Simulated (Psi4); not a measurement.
**NO2F (nitryl fluoride) at HF/6-31G(d) (spherical functions, sweep point 4)**

Aim: the vertical ionisation energy of NO2F (nitryl fluoride) at HF/6-31G* (spherical functions, sweep point 4), from 2 runs. 

The calculation is run with Psi4 1.11.

4 further runs of the same task are left out: 4 set aside as unsound or not needed.

## 1. The molecule

NO2F: 4 atoms, total charge 0, spin state singlet. As SMILES, `O=[N+]([O-])F`. The coordinates come from a GFN2-xTB relaxation.

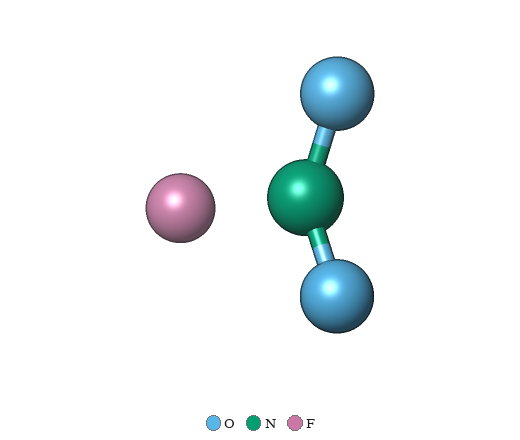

The structure, seen from a chosen angle (oxygen blue, nitrogen teal, fluorine pink).

## 2. A single-point energy at HF/6-31G(d) (spherical functions, sweep point 4)

Contents of job.dat:

```
memory 1600 mb

molecule geom {
  0 1
  O      0.35666691     0.88051789     2.10829185
  N      0.20732185    -0.18564669     0.23058438
  O      0.89860257    -2.01098985    -0.70492454
  F     -1.46259133     1.31611866    -1.63395169
  units au
  symmetry c1
}

set globals {
  basis 6-31G*
  reference rhf
  puream true
  scf_type pk
  d_convergence 1e-05
  e_convergence 1e-05
}

energy_value, wavefunction = energy("scf", return_wfn=True)
print_variables()
```

Launch:

```console
psi4 job.dat job.out -n 1
```

job.out:

```text
[...]
  Running in c1 symmetry.
[...]
  Nuclear repulsion =  123.467880134202574
[...]
  Multiplicity = 1
[...]
  Nalpha       = 16
  Nbeta        = 16
[...]
    Number of basis functions: 56
[...]
   @RHF iter   1:  -303.18517795097642   -2.67457e-01   1.33880e-02 DIIS/ADIIS
[...]
   @RHF iter   8:  -303.39481451839453   -9.54540e-07   4.05321e-06 DIIS
[...]
    Orbital Energies [Eh]
    ---------------------
    Doubly Occupied:
       1A    -26.329599     2A    -20.712937     3A    -20.712853
       4A    -16.004861     5A     -1.772582     6A     -1.573934
       7A     -1.570797     8A     -0.956239     9A     -0.869841
      10A     -0.852281    11A     -0.831542    12A     -0.677577
      13A     -0.652444    14A     -0.575425    15A     -0.563957
      16A     -0.555766
[...]
  @RHF Final Energy:  -303.39481451839453
   => Energetics <=
    Nuclear Repulsion Energy =            123.4678801342025736
    One-Electron Energy =                -663.3002492714474556
    Two-Electron Energy =                 236.4375546188503279
    Total Energy =                       -303.3948145183945826
[...]
 Multipole Moments:
 ------------------------------------------------------------------------------------
     Multipole            Electronic (a.u.)      Nuclear  (a.u.)        Total (a.u.)
 ------------------------------------------------------------------------------------
 L = 1.  Multiply by 2.5417464519 to convert [e a0] to [Debye]
 Dipole X            :         -0.4807755            0.6963496            0.2155741
 Dipole Y            :          0.4333962           -0.6266305           -0.1932343
 Dipole Z            :         -0.5379501            0.7779552            0.2400051
 Magnitude           :                                                    0.3760507
[...]
```

It took 1.5 s on 1 thread of Intel Xeon Platinum 8488C (Sapphire Rapids), shared host; peak memory 0.2 GiB.

## 3. The doublet cation at the same level

Contents of fno2.in:

```
memory 1600 MB

molecule molecule1 {
  1 2
  O      0.35666691     0.88051789     2.10829185
  N      0.20732185    -0.18564669     0.23058438
  O      0.89860257    -2.01098985    -0.70492454
  F     -1.46259133     1.31611866    -1.63395169
  units bohr
  symmetry c1
}

set {
  basis 6-31G*
  reference uhf
  puream true
  scf_type pk
  d_convergence 1e-05
  e_convergence 1e-05
  maxiter 150
}

e_tot, wfn = energy("hf", return_wfn=True)
```

Launch:

```console
psi4 fno2.in fno2.out -n 1
```

fno2.out:

```text
[...]
  Running in c1 symmetry.
[...]
  Nuclear repulsion =  123.467880134202574
[...]
  Multiplicity = 2
[...]
  Nalpha       = 16
  Nbeta        = 15
[...]
    Number of basis functions: 56
[...]
   @UHF iter   1:  -302.61383194262800    3.03889e-01   1.38852e-02 DIIS/ADIIS
[...]
   @UHF iter  14:  -302.91447368767035   -3.26546e-06   9.02721e-06 DIIS
[...]
   @S^2 Observed:                1.270592118E+00
[...]
    Orbital Energies [Eh]
    ---------------------
    Alpha Occupied:
       1A    -26.613075     2A    -21.156358     3A    -21.156077
       4A    -16.288362     5A     -2.156093     6A     -1.992200
       7A     -1.819509     8A     -1.338799     9A     -1.267683
      10A     -1.227536    11A     -1.197869    12A     -1.088784
      13A     -0.976103    14A     -0.935285    15A     -0.927738
      16A     -0.901678
    Alpha Virtual:
      17A     -0.254787    18A     -0.102634    19A      0.086632
      20A      0.335203    21A      0.481688    22A      0.516535
      23A      0.541809    24A      0.597186    25A      0.701172
[...]
  @UHF Final Energy:  -302.91447368767035
   => Energetics <=
    Nuclear Repulsion Energy =            123.4678801342025736
    One-Electron Energy =                -652.1770596362790684
    Two-Electron Energy =                 225.7947058144061145
    Total Energy =                       -302.9144736876703519
  UHF NO Occupations:
  HONO-2 :   14  A 1.9916778
  HONO-1 :   15  A 1.7137662
[...]
 Multipole Moments:
 ------------------------------------------------------------------------------------
     Multipole            Electronic (a.u.)      Nuclear  (a.u.)        Total (a.u.)
 ------------------------------------------------------------------------------------
 L = 1.  Multiply by 2.5417464519 to convert [e a0] to [Debye]
 Dipole X            :         -0.1557541            0.6963496            0.5405955
 Dipole Y            :          0.1413689           -0.6266305           -0.4852617
 Dipole Z            :         -0.1732633            0.7779552            0.6046919
 Magnitude           :                                                    0.9451850
[...]
```

Wall time 1.6 s (1 thread of Intel Xeon Platinum 8488C (Sapphire Rapids), shared host); peak memory 0.2 GiB.

## 4. Results

Level: HF/6-31G* (spherical functions, sweep point 4).

| quantity | value |
| --- | --- |
| singlet NO2F: total energy | -303.39481 Eh |
| singlet NO2F: dipole moment | 0.96 D |
| singlet NO2F: HOMO energy | -15.12 eV |
| singlet NO2F: LUMO energy | 2.26 eV |
| singlet NO2F: HOMO–LUMO gap | 17.38 eV |
| doublet cation: total energy | -302.91447 Eh |
| doublet cation: HOMO energy (highest over α and β) | -23.22 eV |
| doublet cation: LUMO energy (lowest over α and β) | -10.72 eV |
| doublet cation: ⟨S²⟩ | 1.271 |
| vertical ionisation energy (to the doublet cation) | 13.071 eV |

In words: The vertical ionisation energy comes to 13.07 eV (1261 kJ/mol). The negative HOMO energy of the first species, 15.12 eV, lies 2.05 eV above that difference. ⟨S²⟩ (doublet cation) is 1.27 where a pure doublet has 0.75: the reference is spin-contaminated.
